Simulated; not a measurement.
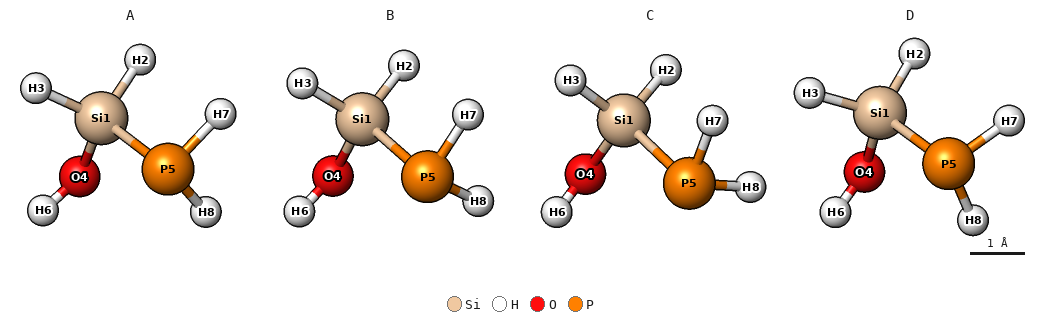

4 geometries from one relaxation of SiPH$_{5}$O, in shuffled order. The picture is a ball-and-stick view, seen from a free direction.

It is one of the separated products of a reaction.

Theory: RKS PBE0-D4/def2-TZVP. Settings: force threshold 0.005 eV/Å; at most 200 steps.

Question: Put them in the order of the run, from the start to the converged end.

Answer: D, A, B, C. They are steps 0, 9, 13, 24, at +13.4 kJ/mol, +7.15 kJ/mol, +2.36 kJ/mol relative to the last. The largest moves after the best rigid fit, 0.98 Å, are those of H7 and H8. By element the largest moves are H 0.98 Å, P 0.45 Å, O 0.36 Å, Si 0.21 Å. Some distances before and after: Si1–O4 1.664 → 1.648 Å, Si1–P5 2.268 → 2.255 Å. Bond angles that change, for instance: H3–Si1–O4 107.0° → 111.9°, H3–Si1–P5 109.8° → 105.9°, H2–Si1–H3 113.0° → 109.6°. Among other motions, groups turn about Si1–P5 by about 65°. Over 20 accepted moves (24 points after the start) the energy falls by 13.4 kJ/mol. Largest force component: 0.91 eV/Å at the start, 0.0014 eV/Å at the end. The line search rejected the trial steps at points 1, 7, 11, 15 of the run, counted from 0.

Cost: the PBE0-D4/def2-TZVP relaxation behind this (8 atoms in its input) took 26 s (wall time) on 4 threads of Arm Neoverse V2. Command: `dft run in.yaml --threads 4 --pin off --events-out ev --progress --plain --max-ram 9574MiB`. The host was shared with other jobs. The program was a development build.
